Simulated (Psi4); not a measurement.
# [NH3]+ (SMILES [NH3+]), step by step, part 2 of 2

Psi4 1.11.

**3. Vibrational wavenumbers at UMP2/6-31G (density fitting, density fitting for correlation) (run 2)**

Contents of h3n.xyz:

```xyz
4
H3N
N      0.000107    -0.000630    -0.000253
H      0.509478    -0.239091     0.856867
H     -0.992736    -0.239811    -0.089870
H      0.483579     0.477074    -0.767737
```

Contents of job.py:

```python
import psi4

psi4.set_memory(1600000000)
psi4.set_num_threads(1)
psi4.core.set_output_file('output.dat', False)

with open('h3n.xyz') as f:
    atoms = ''.join(f.readlines()[2:])
m = psi4.geometry('1 2\n' + atoms + '')

options = {'basis': '6-31G', 'reference': 'uhf', 't': 600.0, 'freeze_core': True, 'rotational_symmetry_number': 6}
psi4.set_options(options)

e = psi4.frequencies("mp2", molecule=m)
print(f'mp2 energy: {e:.10f} Eh')
```

Launch:

```sh
python job.py
```

output.dat, cut to the lines that bear on the results:

```text
[...]
  Running in c1 symmetry.
[...]
  Nuclear repulsion =   11.733920378677288
[...]
  Multiplicity = 2
[...]
  Nalpha       = 5
  Nbeta        = 4
[...]
    Number of basis functions: 15
[...]
   @DF-UHF iter   1:   -55.83092585502175   -1.85769e-01   1.31252e-02 DIIS/ADIIS
[...]
	Warning: cc_lambda option is changed to TRUE
	For this residual convergence, default PCG convergence is:     1.00e-07
[...]
	DF-SCS-MP2 Total Energy (a.u.)     :   -55.94858363882864
	DF-SOS-MP2 Total Energy (a.u.)     :   -55.95007716416114
[...]
   @DF-UHF iter  13:   -55.85875668727074    7.10543e-14   4.86624e-11 DIIS
[...]
   @S^2 Observed:                7.600217722E-01
[...]
    Orbital Energies [Eh]
    ---------------------
    Alpha Occupied:
       1A    -16.011254     2A     -1.589931     3A     -1.063109
       4A     -1.062965     5A     -0.919776
    Alpha Virtual:
       6A     -0.084979     7A      0.012867     8A      0.013155
       9A      0.513462    10A      0.624706    11A      0.626130
      12A      0.708760    13A      0.859624    14A      0.860396
      15A      1.025157
    Beta Occupied:
[...]
  @DF-UHF Final Energy:   -55.85875668727074
   => Energetics <=
    Nuclear Repulsion Energy =             11.7292169658596670
    One-Electron Energy =                 -95.0421260370249570
    Two-Electron Energy =                  27.4541523838945487
    Total Energy =                        -55.8587566872707413
  UHF NO Occupations:
  HONO-2 :    3  A 1.9987240
  HONO-1 :    4  A 1.9975323
[...]
	DF-SCS-MP2 Total Energy (a.u.)     :   -55.94858224649512
	DF-SOS-MP2 Total Energy (a.u.)     :   -55.95007601785115
	DF-SCS(N)-MP2 Total Energy (a.u.)  :   -55.88795927185433
[...]
	DF-MP2 Total Energy (a.u.)         :   -55.94559470378307
[...]
  ==> Harmonic Vibrational Analysis <==
[...]
  Freq [cm^-1]                 968.4156           1649.3017           1649.3117
[...]
  IR activ [km/mol]            364.5187            112.8316            112.8310
[...]
  Freq [cm^-1]                3406.0584           3611.4760           3611.5039
[...]
  IR activ [km/mol]             0.0000             339.5423            339.5551
[...]
  Total E_0, Enthalpy at 0 [K]                                                          -55.91166085 [Eh]
[...]
  Total H, Enthalpy at  600.00 [K]                                                      -55.90327712 [Eh]
[...]
  Total G, Gibbs energy at  600.00 [K]                                                  -55.95355667 [Eh]
[...]
```

Standard output:

```text
mp2 energy: -55.9455965882 Eh
```

Run time: 27 s. Hardware: 1 thread of AMD EPYC 7B13 (Zen 3), shared host; peak memory 0.61 GiB.

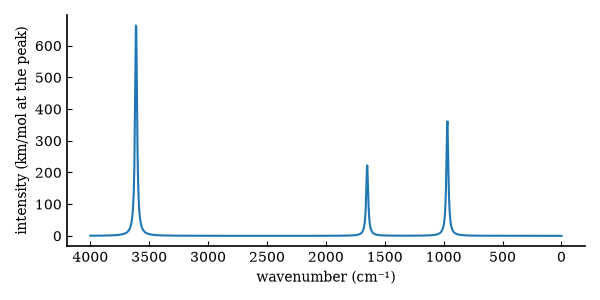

Harmonic infrared spectrum, unscaled, lines broadened by 10 cm⁻¹.

**4. A single-point energy at UCCSD(T)/def2-TZVP (run 3)**

Contents of calc.inp:

```
memory 1600 MB

molecule mol {
  1 2
  N
  H 1 1.025172
  H 1 1.025171 2 120.0009
  H 1 1.025172 3 120.00009 2 -179.99598
}

set {
  basis def2-TZVP
  reference uhf
  scf_type pk
  num_frozen_docc 1
}

energy_value, wavefunction = energy('ccsd(t)', return_wfn=True)
print_variables()
```

Launch:

```sh
psi4 -n 1 calc.inp calc.out
```

calc.out, cut to the lines that bear on the results:

```text
[...]
  Running in c1 symmetry.
[...]
  Nuclear repulsion =   11.733920893947046
[...]
  Multiplicity = 2
[...]
  Nalpha       = 5
  Nbeta        = 4
[...]
    Number of basis functions: 49
[...]
   @UHF iter   1:   -55.86663127383027   -2.43115e-01   4.47438e-03 DIIS/ADIIS
[...]
   @UHF iter  10:   -55.90277502861098   -5.11591e-12   9.84173e-09 DIIS
[...]
   @S^2 Observed:                7.613260633E-01
[...]
    Orbital Energies [Eh]
    ---------------------
    Alpha Occupied:
       1A    -16.006737     2A     -1.583505     3A     -1.057707
       4A     -1.057703     5A     -0.920907
    Alpha Virtual:
       6A     -0.126488     7A     -0.038298     8A     -0.038298
       9A      0.150365    10A      0.150369    11A      0.160813
      12A      0.220069    13A      0.320228    14A      0.390703
      15A      0.390705    16A      0.755519    17A      0.755521
      18A      1.074740    19A      1.081044    20A      1.081045
      21A      1.430113    22A      1.642030    23A      1.743080
      24A      1.743082    25A      1.839171    26A      1.879570
[...]
  @UHF Final Energy:   -55.90277502861098
   => Energetics <=
    Nuclear Repulsion Energy =             11.7339208939470456
    One-Electron Energy =                 -95.1626027619145987
    Two-Electron Energy =                  27.5259068393565798
    Total Energy =                        -55.9027750286109750
  UHF NO Occupations:
  HONO-2 :    3  A 1.9989653
  HONO-1 :    4  A 1.9964001
[...]
 Multipole Moments:
 ------------------------------------------------------------------------------------
     Multipole            Electronic (a.u.)      Nuclear  (a.u.)        Total (a.u.)
 ------------------------------------------------------------------------------------
 L = 1.  Multiply by 2.5417464519 to convert [e a0] to [Debye]
 Dipole X            :         -0.0000172            0.0000480            0.0000309
 Dipole Y            :          0.0000061           -0.0000137           -0.0000076
 Dipole Z            :         -0.0000005            0.0000015            0.0000010
 Magnitude           :                                                    0.0000318
[...]
      * MP2 total energy                      =  -56.073652878842154
[...]
      * CCSD total energy                     =  -56.093391034316163
[...]
      * CCSD(T) total energy                     =  -56.097669280940949
[...]
```

It took 5.1 s on 1 thread of AMD EPYC 7B13 (Zen 3), shared host; peak memory 0.26 GiB.

**5. Outcome**

This closing draws on all 2 parts.

| quantity | value |
| --- | --- |
| run 1, UMP2/6-31G: total energy at the end | -55.94560 Eh |
| run 1, UMP2/6-31G: HOMO energy (Hartree–Fock orbitals) (highest over α and β) | -25.03 eV |
| run 1, UMP2/6-31G: LUMO energy (Hartree–Fock orbitals) (lowest over α and β) | -6.49 eV |
| run 1, UMP2/6-31G: correlation energy (1 core orbital frozen) | -86.8 mEh |
| run 1, UMP2/6-31G: ⟨S²⟩ of the reference determinant | 0.760 |
| run 2, UMP2/6-31G: correlation energy | -86.8 mEh |
| run 2, UMP2/6-31G: lowest harmonic wavenumber | 968 cm⁻¹ |
| run 2, UMP2/6-31G: highest harmonic wavenumber | 3612 cm⁻¹ |
| run 2, UMP2/6-31G: zero-point energy | 89.1 kJ/mol |
| run 2, UMP2/6-31G: ideal-gas entropy at 600 K (symmetry number 6 as used) | 52.6 cal/(mol K) |
| run 3, UCCSD(T)/def2-TZVP: total energy | -56.09767 Eh |
| run 3, UCCSD(T)/def2-TZVP: HOMO energy (Hartree–Fock orbitals) (highest over α and β) | -25.06 eV |
| run 3, UCCSD(T)/def2-TZVP: LUMO energy (Hartree–Fock orbitals) (lowest over α and β) | -6.60 eV |
| run 3, UCCSD(T)/def2-TZVP: correlation energy (1 core orbital frozen) | -194.9 mEh |
| run 3, UCCSD(T)/def2-TZVP: (T) correction | -4.28 mEh |
| run 3, UCCSD(T)/def2-TZVP: ⟨S²⟩ of the reference determinant | 0.761 |
| run 3, UCCSD(T)/def2-TZVP: T1 diagnostic | 0.011 |

**Reading.** The optimisation (run 1, UMP2/6-31G) took 5 steps and changed the energy by -0.000 eV. All 6 modes (run 2, UMP2/6-31G) are real, so the shape is a minimum at this level. The triples (run 3, UCCSD(T)/def2-TZVP) make up 2.2 % of the correlation energy.
